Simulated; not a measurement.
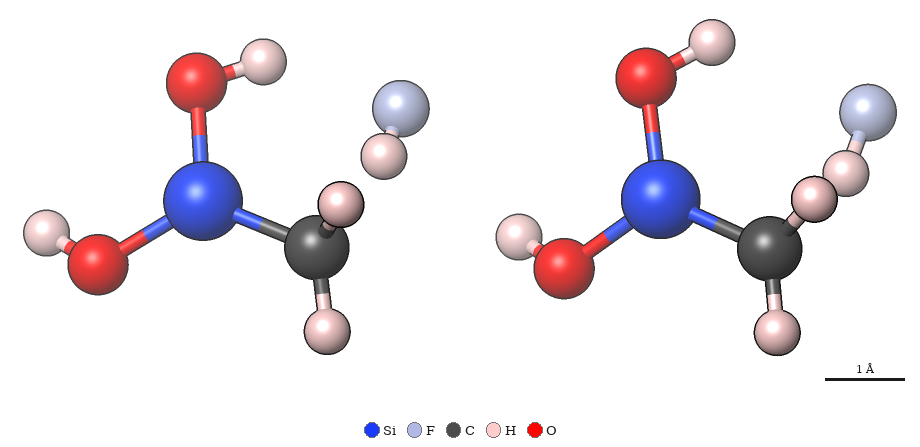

Two geometries of CH₅FO₂Si (started from a transition state, displaced along its imaginary mode), drawn at one scale. One is the start of a relaxation, the other its converged end. A ball-and-stick model, seen at a tilt.

The calculation used an electronic-structure code, RKS PBE0-D4/def2-TZVP. Set-up: force threshold 0.005 eV/Å; at most 200 steps.

Q: Which one is relaxed?

A: The right one is the relaxed one. The energy falls by 44.3 kcal/mol in 13 accepted moves (14 points after the start). Largest force component: 16 eV/Å at the start, 0.0026 eV/Å at the end. The line search rejected the trial step at point 3 of the run, counted from 0. An H atom moves most after the best rigid fit: 0.36 Å. Largest moves by element: H 0.36 Å, F 0.28 Å, O 0.26 Å, C 0.17 Å, Si 0.05 Å. Near-neighbour distances that change, for instance: F–H 0.765 → 0.966 Å, H–O 0.907 → 0.967 Å, C–H 1.116 → 1.085 Å, O–Si 1.630 → 1.617 Å. Among the angles between lasting bonds that change: Si–C–H 112.4° → 119.3°, Si–O–H 107.3° → 113.1°, C–Si–O 120.9° → 124.9°. Among other motions, groups turn about C–Si by about 20°. The run took 45 s on 4 threads of Arm Neoverse V1 (shared host).
